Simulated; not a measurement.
## Geometry relaxation, with input and output: Al

System: Al (2 atoms in the cell).
Method: DFT, PBE, PAW with the program's default frozen-core files, scalar-relativistic, no spin polarisation.

Its volume is 0.40 times that of the source entry. It belongs to a series of runs on one base structure; here: shape and atoms relaxed at 0.4 of the volume. Figures and captions count atoms from 1; the log counts them from 0 in places.

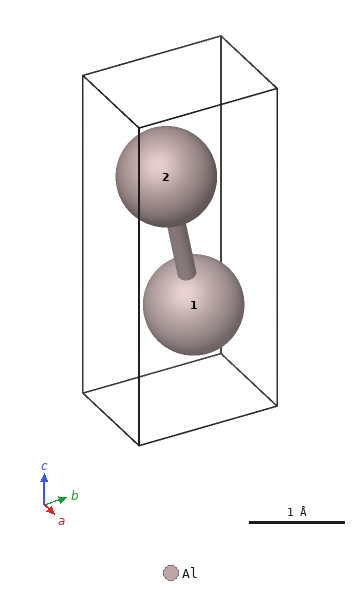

**Figure 1.** The starting structure (ball-and-stick view of the cell of the calculation, seen slightly off an axis; atoms are numbered from 1 in the order of the input). Near neighbours in the crystal (not all of them lie inside the picture): Al has 12 Al at 2.10 to 2.12 Å.

**Results in brief**

- outcome: converged
- space group (tolerance 0.01 Å): P6₃/mmc (194)
- electrons treated: 6
- free energy: −1062.0641 eV
- Fermi energy: 21.244 eV
- pressure: 443.67 GPa
- final volume: 13.32 Å³
- largest force (length of the vector) at the end: under 0.001 eV/Å
- final cell: a = 2.119 Å, b = 2.119 Å, c = 3.425 Å, α = 90.00°, β = 90.00°, γ = 120.00°
- hardware: 1 thread of Arm Neoverse V2, 112 GiB of memory available, shared host
- wall time: 3.8 s
- peak memory: 0.28 GiB

**Notes**

The cell is under a pressure of 444 GPa at this level, so it is not at its equilibrium volume.

**Input**
```yaml
crystal:
  lattice:
    - [2.1035233613, 0.0, 0.0]
    - [-1.0517616807, 1.8217046683, 0.0]
    - [0.0, 0.0, 3.4766353839]
  atoms:
    - { symbol: Al, position: [0.3333333333, 0.6666666667, 0.25] }
    - { symbol: Al, position: [0.6666666667, 0.3333333333, 0.75] }
kpoints:
  mp_grid: { grid: [15, 15, 8] }
scf:
  occupations: { method: fermi_dirac, width: 0.08 }
hamiltonian:
  xc: pbe
  pseudopotentials: { kind: paw }
output:
  forces: true
  stress: true
  write_density: true
  write_potential: true
  elf: true
  volumetric_format: npy
relax:
  f_tol: 0.005
  max_steps: 30
  cell: { stress_tol: 0.75, fix: [volume] }
```

Launched with:
```bash
dft run input.yaml --threads 1 --pin off --max-ram 2048MiB --backend cpu --events-out ev --progress --plain --runs-dir out
```

**Log**
```
Engine: dft, aarch64-unknown-linux-gnu
Pseudopotentials: kind: paw
Pseudopotential: Al, paw, valence charge 3, recommended cutoff 420 eV (normal), Al.paw
Functional definition: PBE
  parameter kappa = 0.804
  parameter beta = 0.06672455060314922
  exchange = pbe_x(kappa = kappa, mu = beta*pi^2/3)
  correlation = pbe_c(beta = beta)
Crystal: 2 atoms, lattice volume = 13.322 Å³
Basis set: ecut = 420 eV, 251 PW (Γ), exchange–correlation on 30×30×48 points (8 copies of the dense FFT grid, shifted against one another)
Bands: 7, of which v1, the nominal top of the filled ones, is band 3 counted from 1 (2 counted from 0)
Symmetry: 24 space group operations
Space group: P63/mmc (ITA 194), of the structure as read, at distance tolerance 2.4e-5 Å
k-points: 135 of 1800
Non-local potential: Al, projectors of the file, l = 0: 2, l = 1: 2, l = 2: 1
PAW form: soft (Blöchl's): semilocal exchange-correlation on the pseudo side does not see the compensation charge
PAW one-centre angular grid: Al, 110 points (default); XC on 64 Gauss nodes
Initial density: superposition of atomic densities (neutral atoms: chi_scale 0, normalization atom), corrected by the library's trained network
Initial wavefunctions: pseudopotential atomic-orbital guess
Functional: x = pbe(κ = 0.804, μ = 0.2195149727645171), c = pbe(β = 0.06672455060314922)
SCF iter   1: F=—  HF=-1062.068762 eV  |F-HF|=—  |Δ(HF+E_count)|=         —  Δρ=1.31e-2  dr2=1.40e-2  ethr=1.77e-3  ⟨swp⟩=6.9  Hψ=9182  notcnv=0
preconditioner: auto → none  [metal: Δε(μ)=0.101 eV  Ē_g=15.248 eV  σ=0.080 eV  W_gap=0.28  n_scr=2 (ndim 8)  ℏωp=24.9 eV  f_vac=0.000  D(μ)=0.39/eV (n_scr^D=2)  sad-step TF]
SCF iter   2: F=—  HF=-1062.051377 eV  |F-HF|=—  |Δ(HF+E_count)|=   1.74e-2  Δρ=7.59e-3  dr2=4.82e-3  ethr=2.33e-4  ⟨swp⟩=2.2  Hψ=2364  notcnv=0  defer=4
SCF iter   3: F=—  HF=-1062.045197 eV  |F-HF|=—  |Δ(HF+E_count)|=   6.18e-3  Δρ=3.51e-4  dr2=1.02e-5  ethr=8.04e-5  ⟨swp⟩=2.6  Hψ=1448  notcnv=0  defer=3
SCF iter   4: F=—  HF=-1062.045261 eV  |F-HF|=—  |Δ(HF+E_count)|=   6.43e-5  Δρ=2.30e-5  dr2=3.64e-8  ethr=1.69e-7  ⟨swp⟩=2.8  Hψ=1479  notcnv=0  defer=3
iter 5 did not close the SCF: its close was put off for the readings that it lacked (scf_convergence_deferred on its scf_iter line)
SCF iter   5: F=-1062.045262 eV  HF=-1062.045262 eV  |F-HF|=1.24e-10  |Δ(HF+E_count)|=   8.50e-7  Δρ=2.07e-6  dr2=3.17e-10  ethr=6.06e-10  ⟨swp⟩=2.9  Hψ=1518  notcnv=0  defer=3
SCF iter   6: F=-1062.045262 eV  HF=-1062.045262 eV  |F-HF|=1.14e-12  |Δ(HF+E_count)|=  1.73e-11  Δρ=1.81e-7  dr2=2.74e-12  ethr=5.28e-12  ⟨swp⟩=6.1  Hψ=4778  notcnv=0
SCF 1 converged in 6 iterations: F = -1062.045262 eV  dr2 = 2.74e-12
  greatest PAW one-centre occupation: 0.659 electrons in one spin orbital (limit 2), on the Al atom at site 1 (counted from 0), in its partial waves of l = 0
relax step   1: F+E_penalty+E_count = -1062.04526204 eV  Δ(F+E_penalty+E_count) = +0.000e0 eV  max|allowed force component| = 9.252e-18 eV/Å  Δτ_max = 0.0000 Å  P = +444.349 GPa  Ω = 13.322 Å³  fix = [volume]  reactions: volume +444.349 GPa  (6 SCF iters, accepted)
Basis set: ecut = 420 eV, 263 PW (Γ), exchange–correlation on 30×30×48 points (8 copies of the dense FFT grid, shifted against one another)
Initial density: handed on by an earlier stage of this run
Initial wavefunctions: those handed on with the density
iter 1 solved again at ethr=1.37e-6 eV; its pass at ethr=3.10e-3 eV (dr2=8.23e-5 eV) is discarded
SCF iter   1: F=—  HF=-1062.059821 eV  |F-HF|=—  |Δ(HF+E_count)|=         —  Δρ=1.04e-3  dr2=7.68e-5  ethr=1.37e-6  ⟨swp⟩=2.1  Hψ=10265  notcnv=0
preconditioner: auto → none  [metal: Δε(μ)=0.067 eV  Ē_g=15.216 eV  σ=0.080 eV  W_gap=0.20  n_scr=2 (ndim 8)  ℏωp=24.9 eV  f_vac=0.000  D(μ)=0.43/eV (n_scr^D=2)]
SCF iter   2: F=—  HF=-1062.059851 eV  |F-HF|=—  |Δ(HF+E_count)|=   3.04e-5  Δρ=4.60e-4  dr2=1.42e-5  ethr=1.28e-6  ⟨swp⟩=1.1  Hψ=963  notcnv=0
SCF iter   3: F=-1062.059850 eV  HF=-1062.059850 eV  |F-HF|=1.35e-8  |Δ(HF+E_count)|=   1.53e-6  Δρ=2.40e-5  dr2=2.61e-8  ethr=3.33e-9  ⟨swp⟩=8.8  Hψ=5552  notcnv=0
SCF 2 converged in 3 iterations: F = -1062.059850 eV  dr2 = 2.61e-8
  greatest PAW one-centre occupation: 0.658 electrons in one spin orbital (limit 2), on the Al atom at site 1 (counted from 0), in its partial waves of l = 0
relax step   2: F+E_penalty+E_count = -1062.05984969 eV  Δ(F+E_penalty+E_count) = -1.459e-2 eV  max|allowed force component| = 5.320e-17 eV/Å  Δτ_max = 0.0000 Å  P = +443.885 GPa  Ω = 13.322 Å³  energy of the carried Pulay correction = -1.896e-5 eV  fix = [volume]  reactions: volume +443.885 GPa  (3 SCF iters, dr2 threshold 2.00e-7 eV, accepted)
iter 1 solved again at ethr=8.09e-7 eV; its pass at ethr=3.10e-3 eV (dr2=4.85e-5 eV) is discarded
SCF iter   1: F=—  HF=-1062.063931 eV  |F-HF|=—  |Δ(HF+E_count)|=         —  Δρ=8.19e-4  dr2=4.51e-5  ethr=8.09e-7  ⟨swp⟩=2.4  Hψ=10303  notcnv=0
preconditioner: auto → none  [metal: Δε(μ)=0.074 eV  Ē_g=15.210 eV  σ=0.080 eV  W_gap=0.22  n_scr=2 (ndim 8)  ℏωp=24.9 eV  f_vac=0.000  D(μ)=0.42/eV (n_scr^D=2)]
SCF iter   2: F=—  HF=-1062.063955 eV  |F-HF|=—  |Δ(HF+E_count)|=   2.34e-5  Δρ=3.69e-4  dr2=8.55e-6  ethr=7.51e-7  ⟨swp⟩=1.1  Hψ=957  notcnv=0
SCF iter   3: F=-1062.063955 eV  HF=-1062.063955 eV  |F-HF|=8.89e-9  |Δ(HF+E_count)|=   1.86e-7  Δρ=2.02e-5  dr2=1.89e-8  ethr=3.33e-9  ⟨swp⟩=8.4  Hψ=5317  notcnv=0
SCF 3 converged in 3 iterations: F = -1062.063955 eV  dr2 = 1.89e-8
relax step   3: F+E_penalty+E_count = -1062.06395459 eV  Δ(F+E_penalty+E_count) = -4.105e-3 eV  max|allowed force component| = 3.007e-17 eV/Å  Δτ_max = 0.0000 Å  P = +443.657 GPa  Ω = 13.322 Å³  energy of the carried Pulay correction = -3.501e-5 eV  fix = [volume]  reactions: volume +443.657 GPa  (3 SCF iters, dr2 threshold 2.00e-7 eV, accepted)
Initial wavefunctions: pseudopotential atomic-orbital guess (no wavefunctions were taken with the density)
iter 1 solved again at ethr=6.28e-9 eV; its pass at ethr=3.10e-3 eV (dr2=3.77e-7 eV) is discarded
SCF iter   1: F=—  HF=-1062.064027 eV  |F-HF|=—  |Δ(HF+E_count)|=         —  Δρ=4.27e-5  dr2=3.29e-8  ethr=6.28e-9  ⟨swp⟩=6.2  Hψ=13381  notcnv=0
preconditioner: auto → none  [metal: Δε(μ)=0.072 eV  Ē_g=15.210 eV  σ=0.080 eV  W_gap=0.22  n_scr=2 (ndim 8)  ℏωp=24.9 eV  f_vac=0.000  D(μ)=0.42/eV (n_scr^D=2)]
SCF iter   2: F=-1062.064055 eV  HF=-1062.064055 eV  |F-HF|=2.80e-8  |Δ(HF+E_count)|=   2.80e-5  Δρ=1.91e-5  dr2=3.04e-9  ethr=7.50e-11  ⟨swp⟩=10.4  Hψ=8251  notcnv=0
SCF 4 converged in 2 iterations: F = -1062.064055 eV  dr2 = 3.04e-9
relax step   4: F+E_penalty+E_count = -1062.06405463 eV  Δ(F+E_penalty+E_count) = -1.000e-4 eV  max|allowed force component| = 2.313e-17 eV/Å  Δτ_max = 0.0000 Å  P = +443.672 GPa  Ω = 13.322 Å³  fix = [volume]  reactions: volume +443.672 GPa  stress off target by 3.37e-1 GPa on what of the cell is left free  SCF on the basis re-selected at this cell (its energy is not comparable with the rows above)  (2 SCF iters)
```

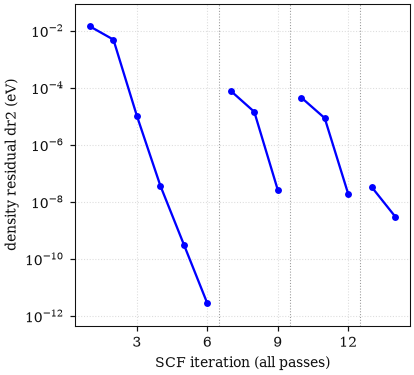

**Figure 2.** Convergence of the self-consistent field: density residual dr2 against the SCF iteration. The dotted lines part the SCF passes of the relaxation: geometry steps, rejected trials and re-solves on a re-selected basis. The passes take 6, 3, 3 and 2 iterations.

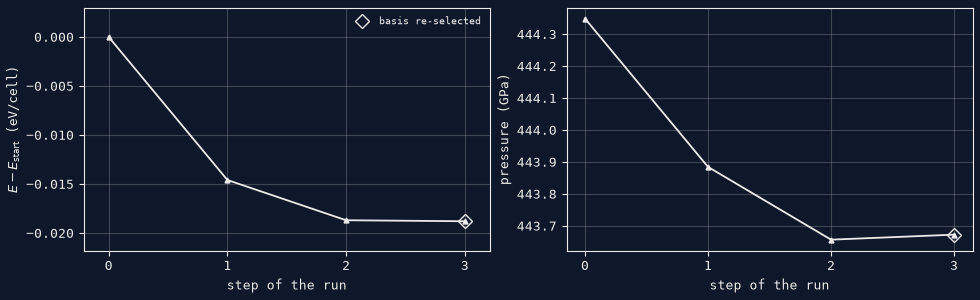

**Figure 3.** Progress of the relaxation, step by step (the first geometry is step 0 here and step 1 in the log).

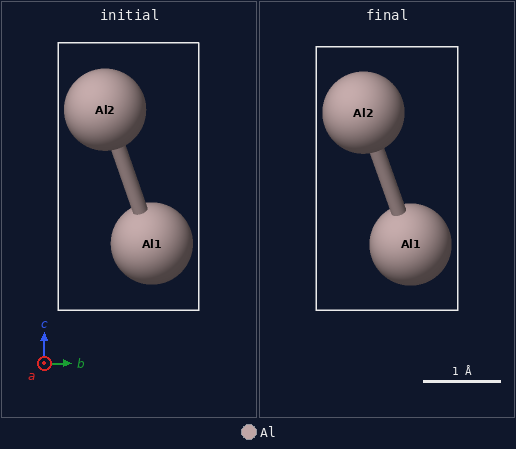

**Figure 4.** Before (left) and after (right) the relaxation, at one scale (ball-and-stick view of the cell of the calculation, along the a axis). The atoms keep their places relative to the cell (all moves are under 0.005 Å). The drawn cell changes at constant volume: a = b 2.104 → 2.119 Å (+0.7 %), c 3.477 → 3.425 Å (−1.5 %). Among the contacts that change: Al1–Al2 2.121 → 2.105 Å, Al1–Al1 2.104 → 2.119 Å. The space group stays P6_3/mmc (No. 194). Over 2 geometry steps the energy falls by 18.7 meV per cell of the calculation. All forces vanish by symmetry, so only the cell relaxes. Pressure: 444.35 GPa at the start and 443.67 GPa at the end. A last SCF at the same geometry on a re-selected plane-wave basis shifts the energy by −0.1 meV per cell of the calculation. (Atoms are counted from 1 in the order of the input.)

```
basis re-selected at this cell: Δ(F+E_penalty+E_count) = -1.000e-4 eV, ΔP = +0.016 GPa vs the last step (what re-selecting the basis moved, of the pressure what is left beyond the Pulay correction that the steps carried, after the strain that the cell walked since its last selection, with what the two solves' SCF thresholds leave and, on support functions, any second-order correction that the steps lacked; it is no measure of the basis error at this ecutwfc). This SCF's stress stands 3.37e-1 GPa from its target on what of the cell is left free (relax.cell.stress_tol is 7.50e-1 GPa) and its largest allowed force component is 2.31e-17 eV/Å (relax.f_tol is 5.00e-3 eV/Å): within both
SCF converged after 2 iterations
Free energy (F): -1062.064055 eV
Harris-Foulkes:  -1062.064055 eV  (|F-HF|=2.80e-8)
Internal energy: -1062.054879 eV  (E = F + TS)
E sigma→0 (E₀):  -1062.059467 eV
Entropy (-TS):   -0.009176 eV (-4.588 meV/atom)
Fermi energy:    21.244197 eV
--- Per-component energies (eV) ---
  E_band       = 84.856298
  E_kinetic    = 88.356705
  E_local      = 48.928098  (includes V_loc(G=0)·N_el)
  E_nonlocal   = 33.899526
  E_hartree    = 1.520143
  E_xc         = -94.216283
  E_vxc        = -76.405788  (∫ρ·V_xc dr)
  E_paw        = -941.617729  (= ΣΔE_a)
  E_vpaw       = -12.962498  (= ΣTr[D̂ρ^β])
  E_aug_tail   = -0.000010  (compensation charges beyond the density's cutoff)
  E_ewald      = -198.925329
  E_smearing   = -0.009176  (= −TS)
  E_closure    = 0.000000  (closes the sum)
  Σ components = -1062.064055   (vs F -1062.064055, Δ=0.00e0)
--- Forces (eV/Å), atoms counted from 1 ---
  atom   1  Al     0.00000000    -0.00000000     0.00000000
  atom   2  Al    -0.00000000     0.00000000    -0.00000000
  max |Σ_I F_I| component: 9.25e-18 eV/Å
--- Stress (GPa, compression-positive) ---
      443.840726      -0.000000       0.000000
       -0.000000     443.840726      -0.000000
        0.000000      -0.000000     443.335885
  P = ⅓ Tr σ = 443.6724 GPa (4436.724 kbar)
--- Band table (eV; the first three rows and the last of 135) ---
  k-point 0: bands = ["2.9733", "13.3255", "15.7305", "37.8768", "37.8768", "39.3992", "40.5751"]
  k-point 1: bands = ["3.1692", "11.7307", "17.5884", "37.9287", "37.9287", "38.1476", "40.4013"]
  k-point 2: bands = ["3.7524", "9.5903", "20.5247", "34.9175", "38.0949", "38.0949", "39.9518"]
  k-point 134: bands = ["17.3188", "17.3188", "17.3599", "17.3599", "22.6126", "22.6126", "38.9037"]
--- Relaxed structure (3 steps of the walk, 3 accepted, 1 SCFs on fresh bases) ---
  F+E_penalty+E_count = -1062.06405463 eV   max|allowed force component| = 2.313e-17 eV/Å   (the final SCF, on the basis selected at the relaxed cell)
  cell:  # Å, volume = 13.3225 Å³
    - [2.119269445872033, 2.9083645348244067e-11, 4.2723453220745427e-35]
    - [-1.0596347229612038, 1.8353411775748092, -2.8619286977265986e-36]
    - [7.061194181292531e-35, 3.5305970906462653e-35, 3.4251647939908594]
  atoms:
    - { symbol: Al, position: [0.33333333333333326, 0.6666666666666665, 0.25] }
    - { symbol: Al, position: [0.6666666666666666, 0.3333333333333333, 0.75] }
```

**File rho_z.tsv**
```
# z_ang	rho[e/angstrom^3]
# format = dft-planar-average/11
# lattice	2.119269446	0.000000000	0.000000000
# lattice	-1.059634723	1.835341178	-0.000000000
# lattice	0.000000000	0.000000000	3.425164794
# sites	2
# site	13	-0.000000000	1.223560785	0.856291198
# site	13	1.059634723	0.611780393	2.568873595
0.000000	5.299632e-1
0.142715	5.173466e-1
0.285430	4.843899e-1
0.428146	4.444919e-1
0.570861	4.108345e-1
0.713576	3.892632e-1
0.856291	3.817913e-1
0.999006	3.892632e-1
1.141722	4.108345e-1
1.284437	4.444919e-1
1.427152	4.843899e-1
1.569867	5.173466e-1
1.712582	5.299632e-1
1.855298	5.173466e-1
1.998013	4.843899e-1
2.140728	4.444919e-1
2.283443	4.108345e-1
2.426158	3.892632e-1
2.568874	3.817913e-1
2.711589	3.892632e-1
2.854304	4.108345e-1
2.997019	4.444919e-1
3.139734	4.843899e-1
3.282450	5.173466e-1
```

**File v_z.tsv**
```
# z_ang	v_es[eV]	v_tot[eV]
# format = dft-planar-average/11
# xc	pbe
# density_cutoff_ev	1680
# datasets	Al=:simpson_from_first_knot:soft
# lattice	2.119269446	0.000000000	0.000000000
# lattice	-1.059634723	1.835341178	-0.000000000
# lattice	0.000000000	0.000000000	3.425164794
# sites	2
# site	13	-0.000000000	1.223560785	0.856291198
# site	13	1.059634723	0.611780393	2.568873595
0.000000	1.037329e1	-2.727144e0
0.142715	9.728950e0	-3.321969e0
0.285430	8.462126e0	-4.573039e0
0.428146	7.582189e0	-5.861542e0
0.570861	7.267519e0	-6.736436e0
0.713576	7.206303e0	-7.113446e0
0.856291	7.198664e0	-7.251460e0
0.999006	7.206303e0	-7.113446e0
1.141722	7.267519e0	-6.736436e0
1.284437	7.582189e0	-5.861542e0
1.427152	8.462126e0	-4.573039e0
1.569867	9.728950e0	-3.321969e0
1.712582	1.037329e1	-2.727144e0
1.855298	9.728950e0	-3.321969e0
1.998013	8.462126e0	-4.573039e0
2.140728	7.582189e0	-5.861542e0
2.283443	7.267519e0	-6.736436e0
2.426158	7.206303e0	-7.113446e0
2.568874	7.198664e0	-7.251460e0
2.711589	7.206303e0	-7.113446e0
2.854304	7.267519e0	-6.736436e0
2.997019	7.582189e0	-5.861542e0
3.139734	8.462126e0	-4.573039e0
3.282450	9.728950e0	-3.321969e0
```

**Trajectory as extended XYZ (Å, eV, eV/Å), 4 frames, from step=1 to step=4**
```
2
Lattice="2.1035 0.0000 0.0000 -1.0518 1.8217 0.0000 0.0000 0.0000 3.4766" Properties=species:S:1:pos:R:3:forces:R:3 step=1 energy=-1062.04526 pressure_GPa=444.35
Al    0.0000    1.2145    0.8692    0.0000   0.0000   0.0000
Al    1.0518    0.6072    2.6075    0.0000   0.0000   0.0000
2
Lattice="2.1120 0.0000 0.0000 -1.0560 1.8291 0.0000 0.0000 0.0000 3.4488" Properties=species:S:1:pos:R:3:forces:R:3 step=2 energy=-1062.05985 pressure_GPa=443.88
Al    0.0000    1.2194    0.8622    0.0000   0.0000   0.0000
Al    1.0560    0.6097    2.5866    0.0000   0.0000   0.0000
2
Lattice="2.1193 0.0000 0.0000 -1.0596 1.8353 0.0000 0.0000 0.0000 3.4252" Properties=species:S:1:pos:R:3:forces:R:3 step=3 energy=-1062.06396 pressure_GPa=443.66
Al    0.0000    1.2236    0.8563    0.0000   0.0000   0.0000
Al    1.0596    0.6118    2.5689    0.0000   0.0000   0.0000
2
Lattice="2.1193 0.0000 0.0000 -1.0596 1.8353 0.0000 0.0000 0.0000 3.4252" Properties=species:S:1:pos:R:3:forces:R:3 step=4 energy=-1062.06406 pressure_GPa=443.67
Al    0.0000    1.2236    0.8563    0.0000   0.0000   0.0000
Al    1.0596    0.6118    2.5689    0.0000   0.0000   0.0000
```

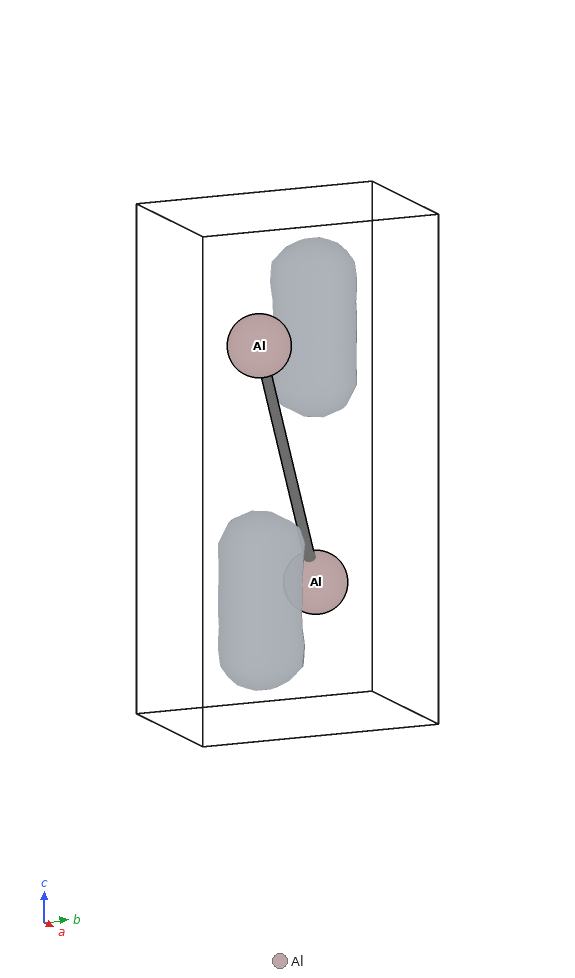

**Figure 5.** Isosurface of the electron localisation function at 0.75 (grey), seen slightly off an axis. Core shells and regions of very low density are left out. Sticks mark near contacts. The outline is the cell set on symmetry axes. Along the contacts the grid gives the following. Al–Al (2.10 Å): the ELF is about 0.55 at the midpoint (metallic bonding. In a PAW calculation such maps are meaningful between the atoms, not at the nuclei.

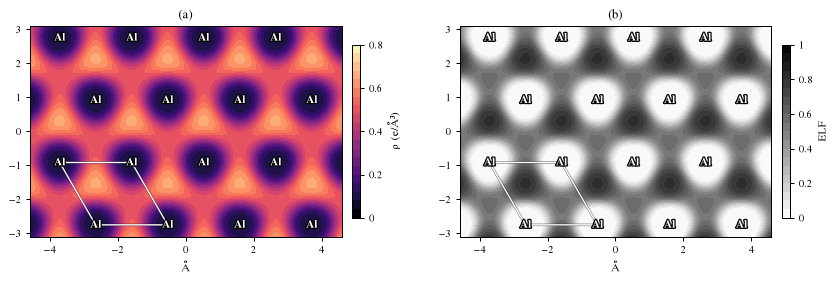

**Figure 6.** (a) valence charge density (pseudo); (b) ELF on the (001) plane of the conventional cell. Al–Al (2.12 Å): ρ is about 0.54 e/Å³ halfway, a local maximum along the line; the ELF is about 0.60 at the midpoint, as expected for nearly free electrons, as in a simple metal. Away from the nuclei the density in this plane falls to 0.46 e/Å³ at its lowest.
